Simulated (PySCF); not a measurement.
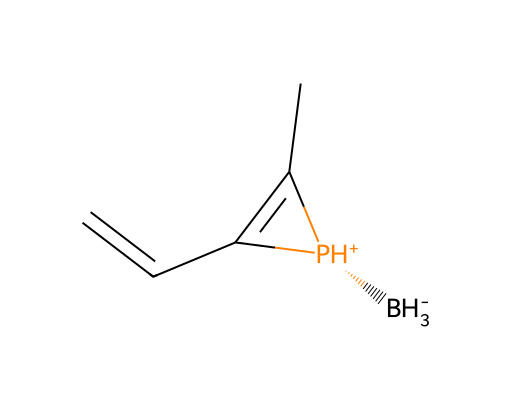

A structural formula.

**Write the SMILES.**

[BH3-][P@H+]1C(C)=C1C=C

**What is the molecular formula?**

C5H10BP.

**An optimisation with GFN2-xTB gave a structure of which point group?**

C1.

The parts below concern this one geometry. Atoms keep their numbers from picture to picture. Computed geometry: GFN2-xTB optimisation. No frequency run is at hand to confirm it as a minimum.

Geometry

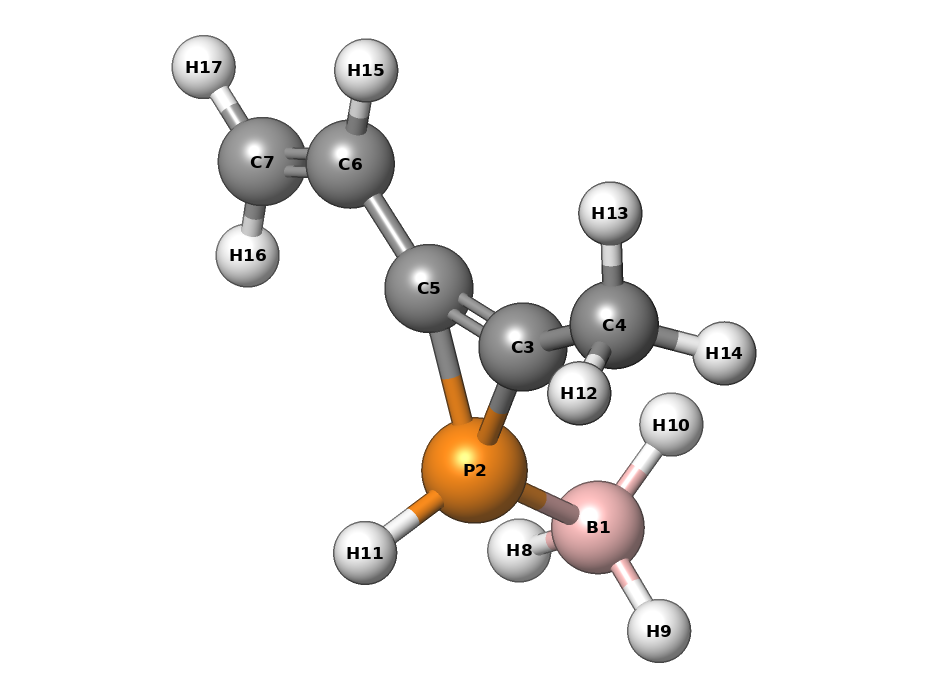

No frequency run is at hand to confirm it as a minimum.

Estimate the angles B1–P2–C5, P2–B1–H8, P2–B1–H9, P2–C3–C5, P2–C5–C6, C3–P2–C5, C3–P2–H11, C3–C4–H12, C3–C4–H13, C4–C3–C5, C5–P2–H11, C7–C6–H15.

```tsv
angle	degrees
B1–P2–C5	127.0
P2–B1–H8	105.3
P2–B1–H9	105.2
P2–C3–C5	68.6
P2–C5–C6	144.3
C3–P2–C5	42.8
C3–P2–H11	102.4
C3–C4–H12	110.1
C3–C4–H13	110.8
C4–C3–C5	146.0
C5–P2–H11	103.0
C7–C6–H15	121.4
```

Dipole moment

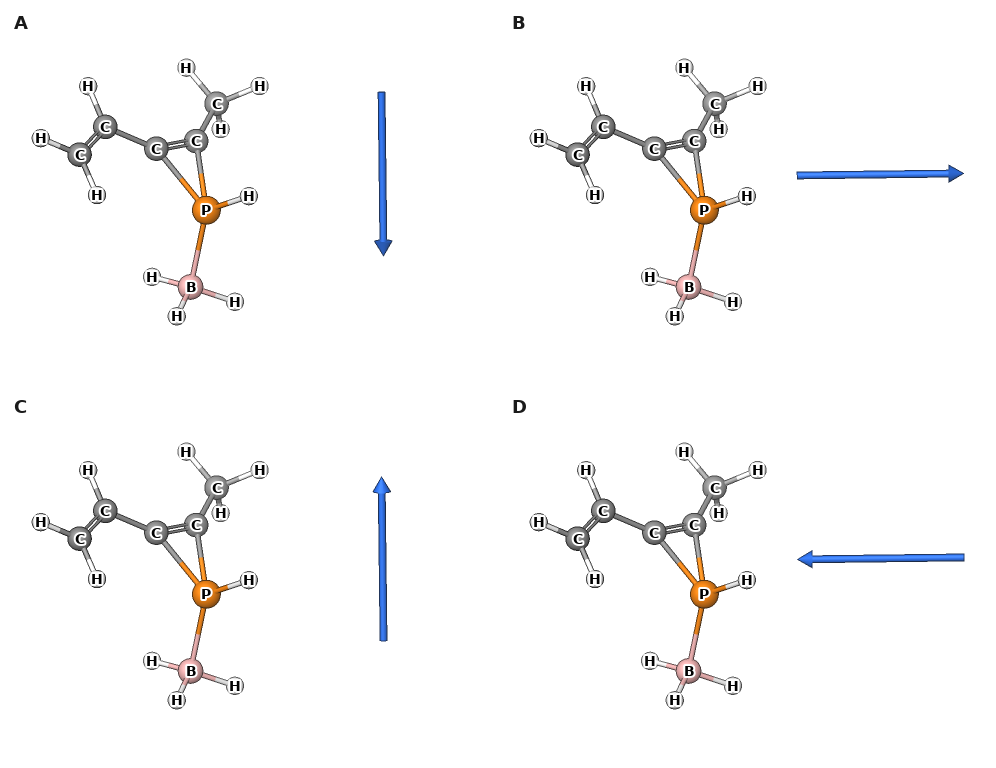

The same molecule four times, each with an arrow. No frequency run is at hand to confirm it as a minimum. Method: CAM-B3LYP/def2-SVPD, gas phase (PySCF 2.14.0).

**Which arrow points along the dipole moment, from the negative to the positive end?**

C. The dipole moment is 5.32 D.

Polarisability

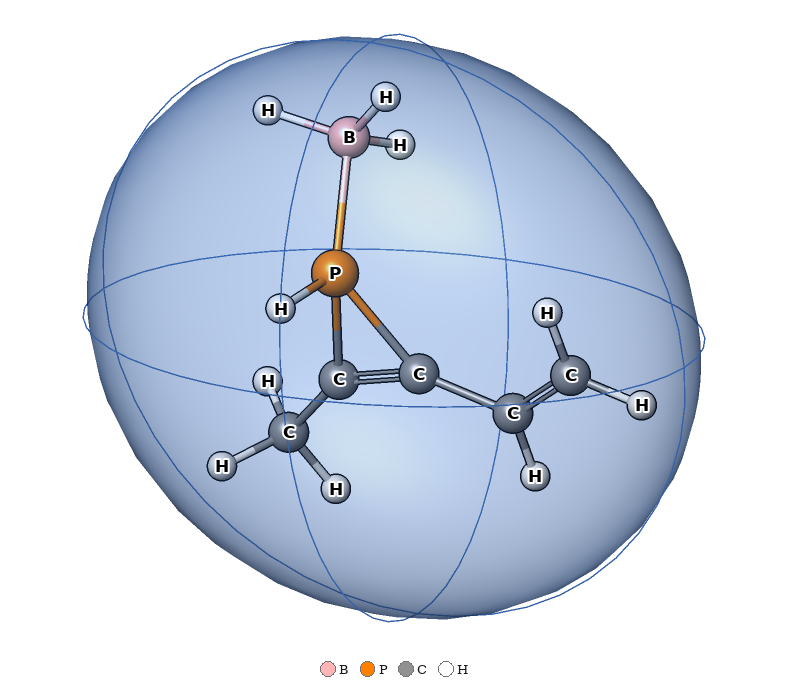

The ellipsoid shows the static dipole polarisability: its half-axes are proportional to the principal values. No frequency run is at hand to confirm it as a minimum. Level of theory: CAM-B3LYP/def2-SVPD (PySCF 2.14.0).

**How large and how anisotropic is the polarisability?**

Principal values 79.0, 113.6, 128.2 bohr³; mean 107.0 bohr³ (15.85 Å³); anisotropy 43.7 bohr³, so the longest axis is 1.62 times the shortest.

Excitation

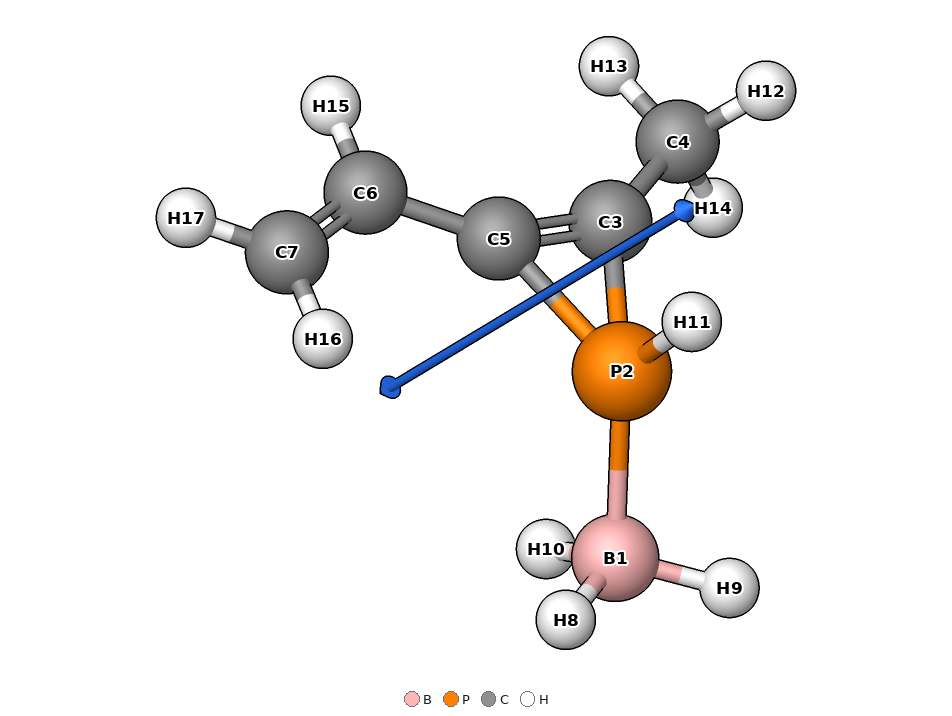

The double arrow shows the direction of the transition dipole to excited singlet state 5 (its length means nothing). No frequency run is at hand to confirm it as a minimum. Properties computed with TDDFT CAM-B3LYP/def2-SVPD, vertical, gas phase, core orbitals frozen in the response (PySCF 2.14.0).

**Give its energy, strength and character.**

6.69 eV (185 nm), oscillator strength 0.020, mainly HOMO → LUMO+1 (weight 0.73); transition dipole 0.88 D.

The geometry is semi-empirical. Around B, P such bond lengths and angles can be off by a tenth of an ångström or more and by several degrees, and values that hang on the shape move with them.

Cost: the TDDFT CAM-B3LYP/def2-SVPD run behind this (17 atoms in its input) needed 28 s of wall time on one thread (processor not recorded).
